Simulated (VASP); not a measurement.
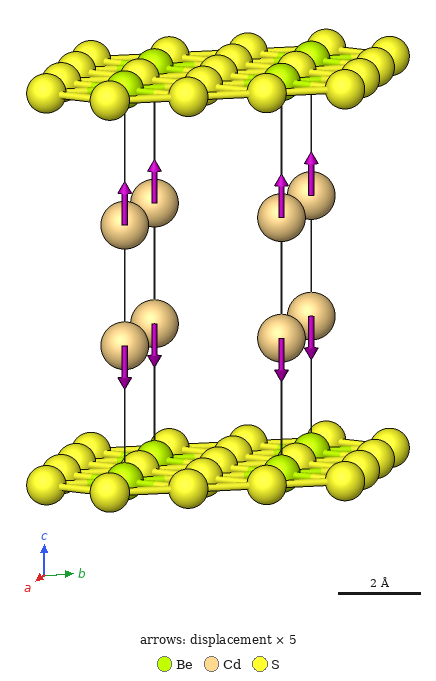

This is a relaxation of a crystal of BeCd₂S₃ (a generated structure, set up in P6/mmm). The starting structure is drawn; purple arrows show the displacements (the part carried along by the change of the cell is left out), 5 times their true length.

Style: ball-and-stick. Shown: the cell of the calculation, slightly off an axis.

The run lets cell and atoms move.

Method: VASP 6.6.1, Kohn-Sham DFT of a periodic cell, PBE, VASP PAW PBE potentials, recommended.

Input
```
SYSTEM = BeCd2S3
  PREC = Normal
  ENCUT = 520
  EDIFF = 1E-4
  ISMEAR = 0
  SIGMA = 0.15
  LREAL = .FALSE.
  LASPH = .TRUE.
  NELM = 60
  ALGO = Fast
  ISIF = 3
  LWAVE = .FALSE.
  LCHARG = .FALSE.
  GGA = PE
  IBRION = 2
  NSW = 24
  EDIFFG = -0.08
```

Launched with:
```bash
cat potpaw_PBE.64/Be/POTCAR potpaw_PBE.64/Cd/POTCAR potpaw_PBE.64/S/POTCAR > POTCAR
mpirun -np 1 vasp_std > vasp.out
```

Q: Atoms of which element are displaced furthest, and by how much?

A: Cadmium: up to 0.22 Å, against 0.00 Å for sulfur.

Q: What happened in the run?

A: The energy falls by 6.017 eV per cell of the calculation in 17 geometry steps. Largest force component: 0.36 eV/Å at the start, 0.052 eV/Å at the end. The pressure goes from 26.20 to 0.10 GPa. The largest moves relative to the cell, 0.22 Å, are those of Cd atoms. S and Be stay in place. The volume changes by +25.3 %, with a = b 4.065 → 4.991 Å (+22.8 %), c 9.654 → 8.026 Å (−16.9 %). Near-neighbour distances that change, for instance: Be–S 2.032 → 2.496 Å, S–S 2.032 → 2.496 Å, Cd–S 3.912 → 3.574 Å. The space group stays P6/mmm (No. 191). The volume changes by over a tenth within one run on a fixed set of plane waves, so the end point should be relaxed again from the new cell.

Limits of the set-up: without a dispersion correction the spacing of layers or molecules that only dispersion holds together is unreliable.

Cost: the PBE cell relaxation behind this (6 atoms in its input) took 1.9 min of wall time on one MPI rank of Intel Xeon Platinum 8488C (Sapphire Rapids). The host was shared, so the time is rough.
